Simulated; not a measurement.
# Be6N: one candidate of a structure search, part 3 of 4

The task: take a trial cell of Be6N to zero force and stress.

DFT PBE, scalar-relativistic, plane waves, PAW.

**6. Relaxation on the finer mesh**

The end of the coarse run is made exact in the group found at a tolerance of 0.06 Å and reduced to its primitive cell.

input.yaml

```yaml
crystal:
  lattice:
    - [5.0247684007, 0.0, 0.0]
    - [0.0, 5.0247684007, 0.0]
    - [0.0, 0.0, 5.0247684007]
  atoms:
    - { symbol: Be, position: [0.1995055357, 0.5, 0.5] }
    - { symbol: Be, position: [0.5, 0.1995055357, 0.5] }
    - { symbol: Be, position: [0.8004944643, 0.5, 0.5] }
    - { symbol: Be, position: [0.5, 0.8004944643, 0.5] }
    - { symbol: Be, position: [0.5, 0.5, 0.1995055357] }
    - { symbol: Be, position: [0.5, 0.5, 0.8004944643] }
    - { symbol: "N", position: [0.0, 0.0, 0.0], spin: 2.83 }
basis:
  ecutwfc: 420
kpoints:
  mp_grid: { grid: [8, 8, 8] }
hamiltonian:
  xc: pbe
scf:
  occupations: { method: gaussian, width: 0.1 }
output:
  forces: true
  stress: true
  eigenvalues: true
  populations: true
  write_density: true
  write_potential: true
  elf: true
  volumetric_format: npy
magnetization:
  spin_polarized: true
relax:
  adjacent_minimum: "off"
  f_tol: 0.01
  max_steps: 80
  cell: { stress_tol: 0.05 }
```

Started as:

```sh
dft run input.yaml --threads 1 --pin off --max-ram 2560MiB --backend cpu --events-out ev --progress --plain --runs-dir out
```

Standard output:

```text
Warning: RAYON_NUM_THREADS=1 ignored (pool sized by the plan → 1); use --threads N
Engine: dft, x86_64-unknown-linux-gnu
Pseudopotentials: kind: paw
Pseudopotential: Be, paw, valence charge 2, recommended cutoff 420 eV (normal), Be.paw
Pseudopotential: N, paw, valence charge 5, recommended cutoff 420 eV (normal), N.paw
Functional definition: PBE
  parameter kappa = 0.804
  parameter beta = 0.06672455060314922
  exchange = pbe_x(kappa = kappa, mu = beta*pi^2/3)
  correlation = pbe_c(beta = beta)
Crystal: 7 atoms, lattice volume = 126.867 Å³
Basis set: ecut = 420 eV, 2517 PW (Γ), exchange–correlation on 72×72×72 points (8 copies of the dense FFT grid, shifted against one another)
Bands: 17, of which v1, the nominal top of the filled ones, is band 9 counted from 1 (8 counted from 0)
Symmetry: 48 space group operations
Space group: Pm-3m (ITA 221), of the structure as read, at distance tolerance 5.0e-5 Å
Magnetic group: BNS 221.92 (UNI 1594), of the structure as read, at distance tolerance 5.0e-5 Å
k-points: 35 of 512
Non-local potential: Be, projectors of the file, l = 0: 2, l = 1: 2, l = 2: 1
Non-local potential: N, projectors of the file, l = 0: 2, l = 1: 2, l = 2: 1
PAW form: soft (Blöchl's): semilocal exchange-correlation on the pseudo side does not see the compensation charge
PAW one-centre angular grid: Be, 110 points (default); XC on 64 Gauss nodes
PAW one-centre angular grid: N, 110 points (default); XC on 64 Gauss nodes
Starting moments: Σ|m| = 2.83 μB on 1 of 7 sites
Initial wavefunctions: pseudopotential atomic-orbital guess
Functional: x = pbe(κ = 0.804, μ = 0.2195149727645171), c = pbe(β = 0.06672455060314922)
SCF iter   1: F=—  HF=-932.229407 eV  |F-HF|=—  |Δ(HF+E_count)|=         —  Δρ=1.29e-1 (↑1.29e-1 ↓2.91e-2)  dr2=7.37e1  dr2_m=3.92e0  M=0.326 μB ∫|m|=0.365 μB  β_m=0.30  ethr=3.10e-3  ⟨swp⟩=7.2  Hψ=8008  notcnv=0  defer=12
preconditioner: auto → Kerker (q_TF=auto, 1.952 Å⁻¹)  [metal: Δε(μ)=0.012 eV  Ē_g=6.658 eV  σ=0.100 eV  W_gap=0.07  n_scr=18 (ndim 8)  ℏωp=13.6 eV  f_vac=0.000  D(μ)=6.95/eV (n_scr^D=80)]
spin=Collinear: Kerker preconditioning applied to the charge; magnetization (m = ρ↑ − ρ↓) channel mixes plain (no charge-response kernel on spin).
SCF iter   2: F=—  HF=-927.179541 eV  |F-HF|=—  |Δ(HF+E_count)|=    5.05e0  Δρ=4.24e-2 (↑4.24e-2 ↓2.48e-2)  dr2=7.08e0  dr2_m=1.02e-1  M=1.854 μB ∫|m|=2.325 μB  β_m=1.00  ethr=3.10e-3  ⟨swp⟩=3.2  Hψ=3333  notcnv=0  defer=146
SCF iter   3: F=—  HF=-926.247254 eV  |F-HF|=—  |Δ(HF+E_count)|=   9.32e-1  Δρ=2.53e-2 (↑2.53e-2 ↓1.55e-2)  dr2=1.65e0  dr2_m=3.53e-1  M=2.230 μB ∫|m|=2.890 μB  β_m=1.00  ethr=3.10e-3  ⟨swp⟩=2.1  Hψ=2735  notcnv=0  defer=149
SCF iter   4: F=—  HF=-925.876603 eV  |F-HF|=—  |Δ(HF+E_count)|=   3.71e-1  Δρ=6.83e-3 (↑6.83e-3 ↓6.80e-3)  dr2=5.40e-1  dr2_m=1.65e-3  M=2.201 μB ∫|m|=3.031 μB  β_m=1.00  ethr=3.10e-3  ⟨swp⟩=2.6  Hψ=2505  notcnv=0  defer=163
SCF iter   5: F=—  HF=-925.820840 eV  |F-HF|=—  |Δ(HF+E_count)|=   5.58e-2  Δρ=4.17e-3 (↑2.80e-3 ↓4.17e-3)  dr2=1.10e-1  dr2_m=9.58e-4  M=2.167 μB ∫|m|=3.086 μB  β_m=0.30  ethr=3.10e-3  ⟨swp⟩=1.6  Hψ=1526  notcnv=0  defer=164
Mixer restart at iter 5: flushing history
spin-set hold released at iteration 5 (site moments contracting): the magnetisation degrees of freedom join the quasi-Newton model from the next iteration; the mixer history was flushed
SCF iter   6: F=—  HF=-925.823147 eV  |F-HF|=—  |Δ(HF+E_count)|=   2.31e-3  Δρ=2.56e-3 (↑1.75e-3 ↓2.56e-3)  dr2=3.87e-2  dr2_m=1.64e-3  M=2.168 μB ∫|m|=3.085 μB  β_m=0.54  ethr=6.46e-4  ⟨swp⟩=1.0  Hψ=1250  notcnv=0  defer=165
SCF iter   7: F=—  HF=-925.837572 eV  |F-HF|=—  |Δ(HF+E_count)|=   1.44e-2  Δρ=9.34e-4 (↑9.34e-4 ↓8.54e-4)  dr2=8.56e-3  dr2_m=2.16e-4  M=2.169 μB ∫|m|=3.089 μB  β_m=0.66  ethr=2.28e-4  ⟨swp⟩=2.0  Hψ=1322  notcnv=0  defer=165
SCF iter   8: F=—  HF=-925.840353 eV  |F-HF|=—  |Δ(HF+E_count)|=   2.78e-3  Δρ=3.31e-4 (↑3.31e-4 ↓3.09e-4)  dr2=1.61e-3  dr2_m=1.94e-5  M=2.171 μB ∫|m|=3.090 μB  β_m=0.83  ethr=5.04e-5  ⟨swp⟩=2.0  Hψ=1663  notcnv=0  defer=165
SCF iter   9: F=—  HF=-925.841093 eV  |F-HF|=—  |Δ(HF+E_count)|=   7.40e-4  Δρ=9.28e-5 (↑5.41e-5 ↓9.28e-5)  dr2=1.13e-5  dr2_m=5.00e-6  M=2.172 μB ∫|m|=3.084 μB  β_m=0.91  ethr=9.47e-6  ⟨swp⟩=2.1  Hψ=1509  notcnv=0  defer=165
SCF iter  10: F=—  HF=-925.841182 eV  |F-HF|=—  |Δ(HF+E_count)|=   8.86e-5  Δρ=2.92e-5 (↑2.92e-5 ↓1.60e-5)  dr2=1.26e-6  dr2_m=3.78e-7  M=2.173 μB ∫|m|=3.082 μB  β_m=0.96  ethr=6.63e-8  ⟨swp⟩=2.0  Hψ=1812  notcnv=0  defer=164
SCF iter  11: F=—  HF=-925.841186 eV  |F-HF|=—  |Δ(HF+E_count)|=   4.24e-6  Δρ=5.03e-6 (↑4.96e-6 ↓5.03e-6)  dr2=1.90e-7  dr2_m=6.97e-9  M=2.174 μB ∫|m|=3.082 μB  β_m=0.98  ethr=7.42e-9  ⟨swp⟩=2.0  Hψ=1583  notcnv=0  defer=164
SCF iter  12: F=-925.841186 eV  HF=-925.841186 eV  |F-HF|=8.52e-9  |Δ(HF+E_count)|=   5.26e-7  Δρ=1.36e-6 (↑1.36e-6 ↓1.00e-6)  dr2=4.63e-9  dr2_m=9.99e-10  M=2.174 μB ∫|m|=3.082 μB  ethr=5.88e-10  ⟨swp⟩=14.8  Hψ=8580  notcnv=0
SCF 1 converged in 12 iterations: F = -925.841186 eV  dr2 = 4.63e-9
relax step   1: F+E_penalty+E_count = -925.84118640 eV  Δ(F+E_penalty+E_count) = +0.000e0 eV  max|allowed force component| = 2.347e-2 eV/Å  Δτ_max = 0.0000 Å  P = +2.254 GPa  Ω = 126.867 Å³  (12 SCF iters, dr2 threshold 1.00e-7 eV, accepted)
[... from here on, the SCF cycles and remarks between the steps are left out ...]
relax step   2: F+E_penalty+E_count = -925.88801718 eV  Δ(F+E_penalty+E_count) = -4.683e-2 eV  max|allowed force component| = 3.630e-2 eV/Å  Δτ_max = 0.0049 Å  P = +1.069 GPa  Ω = 131.671 Å³  energy of the carried Pulay correction = -2.319e-3 eV  (7 SCF iters, dr2 threshold 7.00e-7 eV, accepted)
relax step   3: F+E_penalty+E_count = -925.90113092 eV  Δ(F+E_penalty+E_count) = -1.311e-2 eV  max|allowed force component| = 4.530e-2 eV/Å  Δτ_max = 0.0015 Å  P = +0.026 GPa  Ω = 136.249 Å³  energy of the carried Pulay correction = -4.450e-3 eV  (7 SCF iters, dr2 threshold 7.00e-7 eV, accepted)
relax step   4: F+E_penalty+E_count = -925.90125511 eV  Δ(F+E_penalty+E_count) = -1.242e-4 eV  max|allowed force component| = 2.094e-2 eV/Å  Δτ_max = 0.0033 Å  P = -0.006 GPa  Ω = 136.562 Å³  energy of the carried Pulay correction = -4.593e-3 eV  (5 SCF iters, dr2 threshold 1.28e-7 eV, accepted)
relax step   5: F+E_penalty+E_count = -925.90136129 eV  Δ(F+E_penalty+E_count) = -1.062e-4 eV  max|allowed force component| = 1.675e-4 eV/Å  Δτ_max = 0.0010 Å  P = -0.000 GPa  Ω = 136.482 Å³  energy of the carried Pulay correction = -4.557e-3 eV  (5 SCF iters, dr2 threshold 2.74e-8 eV, accepted)
relax step   6: F+E_penalty+E_count = -925.90789364 eV  Δ(F+E_penalty+E_count) = -6.532e-3 eV  max|allowed force component| = 3.404e-4 eV/Å  Δτ_max = 0.0000 Å  P = +0.069 GPa  Ω = 136.482 Å³  stress off target by 6.86e-2 GPa  SCF on the basis re-selected at this cell (its energy is not comparable with the rows above)  (6 SCF iters)
relax step   7: F+E_penalty+E_count = -925.90780789 eV  Δ(F+E_penalty+E_count) = +8.575e-5 eV  max|allowed force component| = 5.838e-5 eV/Å  Δτ_max = 0.0002 Å  P = +0.000 GPa  Ω = 136.829 Å³  energy of the carried Pulay correction = -1.601e-4 eV  (6 SCF iters, dr2 threshold 1.18e-8 eV, accepted)
relax step   8: F+E_penalty+E_count = -925.90797443 eV  Δ(F+E_penalty+E_count) = -1.665e-4 eV  max|allowed force component| = 5.586e-5 eV/Å  Δτ_max = 0.0000 Å  P = +0.001 GPa  Ω = 136.829 Å³  stress off target by 1.04e-3 GPa  SCF on the basis re-selected at this cell (its energy is not comparable with the rows above)  (5 SCF iters)
basis re-selected at this cell: Δ(F+E_penalty+E_count) = -1.665e-4 eV, ΔP = +0.001 GPa vs the last step (what re-selecting the basis moved, of the pressure what is left beyond the Pulay correction that the steps carried, after the strain that the cell walked since its last selection, with what the two solves' SCF thresholds leave and, on support functions, any second-order correction that the steps lacked; it is no measure of the basis error at this ecutwfc). This SCF's stress stands 1.04e-3 GPa from its target on what of the cell is left free (relax.cell.stress_tol is 5.00e-2 GPa) and its largest allowed force component is 5.59e-5 eV/Å (relax.f_tol is 1.00e-2 eV/Å): within both
SCF converged after 5 iterations
Magnetization: 2.1675 μB (9.5837 up, 7.4163 down)
Absolute magnetization: 3.1860 μB (∫|ρ↑−ρ↓|, with the PAW one-centre terms)
Spin contamination: 0.5886 ħ² per cell (⟨S²⟩ above its minimum at these occupations)
Per-site moments (μB) at R_I (Å): [(-0.023454694969773333, 0.8530712214528163), (-0.023454694969773288, 0.8530712214528163), (-0.02345469496977332, 0.8530712214528163), (-0.02345469496977335, 0.8530712214528163), (-0.02345469496977341, 0.8530712214528163), (-0.023454694969773298, 0.8530712214528163), (2.646996018430789, 1.5623840152522999)]
Free energy (F): -925.907974 eV
Harris-Foulkes:  -925.907974 eV  (|F-HF|=1.44e-11)
Internal energy: -925.891626 eV  (E = F + TS)
E sigma→0 (E₀):  -925.899800 eV
Entropy (-TS):   -0.016349 eV (-2.336 meV/atom)
Fermi energy:    0.383007 eV
--- Per-component energies (eV) ---
  E_band       = -58.968625
  E_kinetic    = 217.548473
  E_local      = -367.901140  (includes V_loc(G=0)·N_el)
  E_nonlocal   = 82.753814
  E_hartree    = 107.232030
  E_xc         = -161.452934
  E_vxc        = -178.044099  (∫ρ·V_xc dr)
  E_paw        = -484.483728  (= ΣΔE_a)
  E_vpaw       = -27.789834  (= ΣTr[D̂ρ^β])
  E_aug_tail   = 0.000076  (compensation charges beyond the density's cutoff)
  E_ewald      = -319.588217
  E_smearing   = -0.016349  (= −TS)
  E_closure    = 0.000000  (closes the sum)
  Σ components = -925.907974   (vs F -925.907974, Δ=0.00e0)
--- Forces (eV/Å), atoms counted from 1 ---
  atom   1  Be     0.00005586     0.00000000    -0.00000000
  atom   2  Be    -0.00000000     0.00005586     0.00000000
  atom   3  Be    -0.00005586    -0.00000000     0.00000000
  atom   4  Be     0.00000000    -0.00005586    -0.00000000
  atom   5  Be     0.00000000     0.00000000     0.00005586
  atom   6  Be    -0.00000000    -0.00000000    -0.00005586
  atom   7  N      0.00000000     0.00000000    -0.00000000
  max |Σ_I F_I| component: 5.55e-17 eV/Å
--- Stress (GPa, compression-positive) ---
        0.001041      -0.000000       0.000000
       -0.000000       0.001041       0.000000
        0.000000       0.000000       0.001041
  P = ⅓ Tr σ = 0.0010 GPa (0.010 kbar)
--- Band table (eV; the first three rows and the last of 70) ---
  k-point 0 ↑: bands = ["-13.6123", "-6.7530", "-2.4233", "-2.4233", "-2.4233", "-1.7214", "-1.2752", "-1.2752", "-1.2752", "-0.7231", "-0.7231", "2.6244", "2.6244", "2.6244", "4.6285", "4.6285", "4.6285"]
  k-point 1 ↑: bands = ["-13.6113", "-6.7333", "-2.5508", "-2.3892", "-2.3892", "-2.0152", "-1.2784", "-1.2784", "-1.1997", "-0.7044", "-0.2755", "2.3363", "2.3363", "2.6361", "4.4533", "4.9253", "4.9253"]
  k-point 2 ↑: bands = ["-13.6091", "-6.6835", "-2.8929", "-2.3003", "-2.3003", "-2.2928", "-1.2897", "-1.2897", "-1.0660", "-0.6574", "0.4798", "1.8249", "1.8249", "2.6646", "4.0962", "5.4066", "5.4066"]
  k-point 34 ↓: bands = ["-9.4961", "-6.3135", "-2.9444", "-2.9444", "-2.9444", "-0.7517", "-0.7517", "-0.7517", "1.7275", "1.7275", "1.7275", "2.2920", "2.2920", "2.2920", "6.3074", "7.4198", "7.7779"]
--- Relaxed structure (6 steps of the walk, 6 accepted, 2 SCFs on fresh bases) ---
  F+E_penalty+E_count = -925.90797443 eV   max|allowed force component| = 5.586e-5 eV/Å   (the final SCF, on the basis selected at the relaxed cell)
  cell:  # Å, volume = 136.8294 Å³
    - [5.152996503047428, -1.5126574771541415e-33, -6.379642940782719e-34]
    - [-3.5709951052179995e-34, 5.152996503047428, -6.419766481290786e-35]
    - [-6.379642940782719e-34, -6.419766481290786e-35, 5.152996503047428]
  atoms:
    - { symbol: Be, position: [0.20066493783987607, 0.49999999999999994, 0.49999999999999994] }
    - { symbol: Be, position: [0.49999999999999994, 0.20066493783987607, 0.49999999999999994] }
    - { symbol: Be, position: [0.799335062160124, 0.49999999999999994, 0.49999999999999994] }
    - { symbol: Be, position: [0.49999999999999994, 0.799335062160124, 0.49999999999999994] }
    - { symbol: Be, position: [0.49999999999999994, 0.49999999999999994, 0.20066493783987607] }
    - { symbol: Be, position: [0.49999999999999994, 0.49999999999999994, 0.799335062160124] }
    - { symbol: N, position: [-1.1713313862446084e-19, -7.397882439439442e-20, -9.247353049299301e-20] }
--- Löwdin populations: 7 sites ---
  site symbol       q [e]    m [muB]
     0     Be      1.4372    -0.0017
     1     Be      1.4372    -0.0017
     2     Be      1.4372    -0.0017
     3     Be      1.4372    -0.0017
     4     Be      1.4372    -0.0017
     5     Be      1.4372    -0.0017
     6      N      5.2349     2.7031
  spilling = 0.184826 (of n_electrons = 17.000000)
```

Run time: 64 s. Hardware: 1 thread of Intel Xeon at 2.60GHz (Ice Lake), shared host; peak memory 0.53 GiB.

The steps of the relaxation:

| step | energy from step 1 (eV/cell) | largest force component (eV/Å) | pressure (GPa) | volume (Å³) |
| --- | --- | --- | --- | --- |
| 1 | 0.0000 | 0.0235 | 2.25 | 126.87 |
| 2 | -0.0468 | 0.0363 | 1.07 | 131.67 |
| 3 | -0.0599 | 0.0453 | 0.03 | 136.25 |
| 4 | -0.0601 | 0.0209 | -0.01 | 136.56 |
| 5 | -0.0602 | 0.0002 | 0.00 | 136.48 |
| 6 | -0.0667 | 0.0003 | 0.07 | 136.48 |
| 7 | -0.0666 | 0.0001 | 0.00 | 136.83 |
| 8 | -0.0668 | 0.0001 | 0.00 | 136.83 |

Step 1 is the start. Steps 6, 8 each repeat the geometry before them on a plane-wave basis chosen anew, so the energy can jump there without any move.

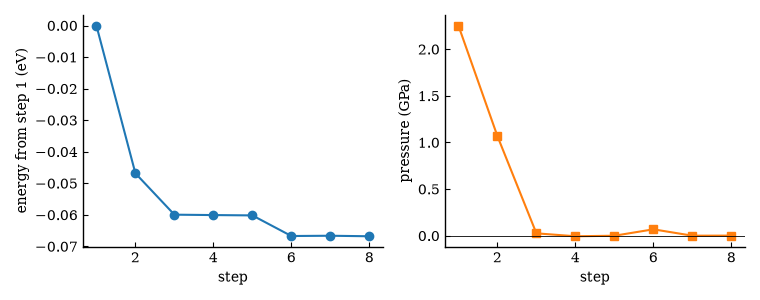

Energy and pressure along the relaxation.

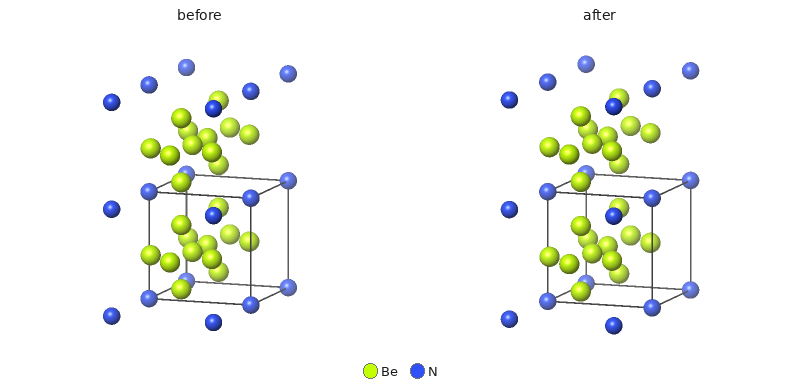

Before and after, at one scale.

|  | before | after | change |
| --- | --- | --- | --- |
| a (Å) | 5.025 | 5.153 | +2.6 % |
| b (Å) | 5.025 | 5.153 | +2.6 % |
| c (Å) | 5.025 | 5.153 | +2.6 % |
| volume (Å³/atom) | 18.12 | 19.55 | +7.9 % |
| shortest distance (Å) | 2.005 | 2.068 | +3.1 % |
| space group (0.01 Å) | Pm-3m | Pm-3m | same |

Forces and stress were held to the start's 48 operations: a distortion of lower symmetry was not tested.

By site:

| atom | moment in the atom's sphere (μB) | Löwdin electrons |
| --- | --- | --- |
| Be1 | -0.02 | 1.44 |
| Be2 | -0.02 | 1.44 |
| Be3 | -0.02 | 1.44 |
| Be4 | -0.02 | 1.44 |
| Be5 | -0.02 | 1.44 |
| Be6 | -0.02 | 1.44 |
| N7 | 2.65 | 5.23 |

The Löwdin counts miss 3.14 of the 17 electrons, which the atomic orbitals do not span, so they are no charges.

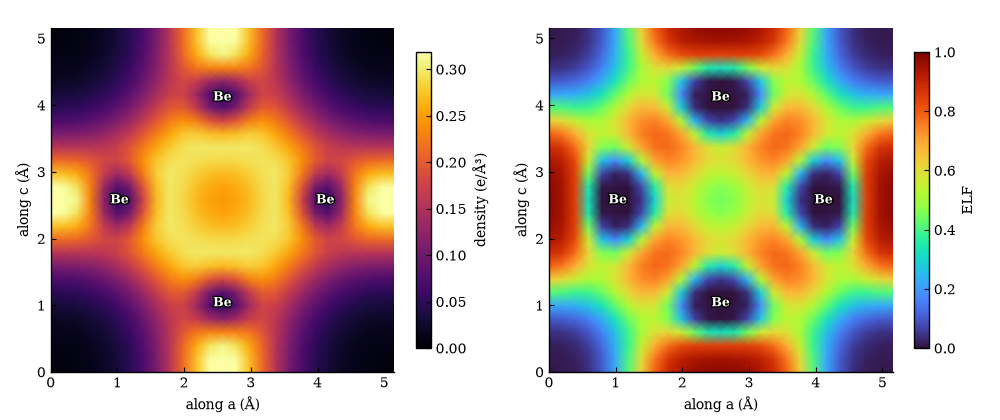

Density (left) and ELF (right) in a lattice plane of the grid's cell (edges 5.15 and 5.15 Å, at 0.500 of the third edge), which holds Be. Only atoms in the plane are labelled. Both are smooth fields of the valence electrons: close to the nuclei they are not physical.

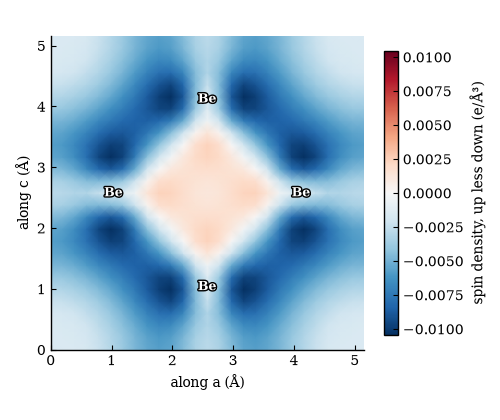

Spin density in a lattice plane of the grid's cell (edges 5.15 and 5.15 Å, at 0.500 of the third edge), which holds Be.

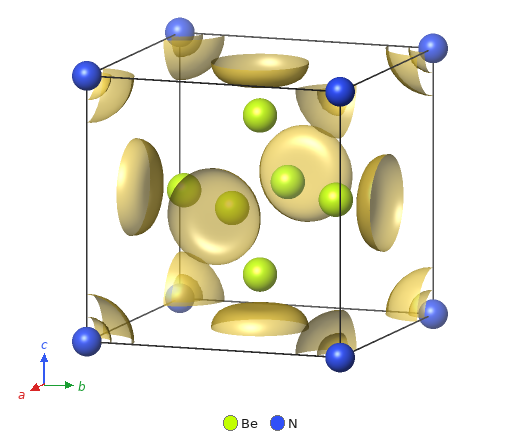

Surface of ELF = 0.82, drawn in one cell.

Outside the cores ELF peaks at 0.98 on the Be–Be line, 1.0 Å from Be; 0.88 in the shell around N, 0.7 Å from N; 0.80 between the atoms, 1.2 Å from Be.

(Continued in part 4 of 4.)
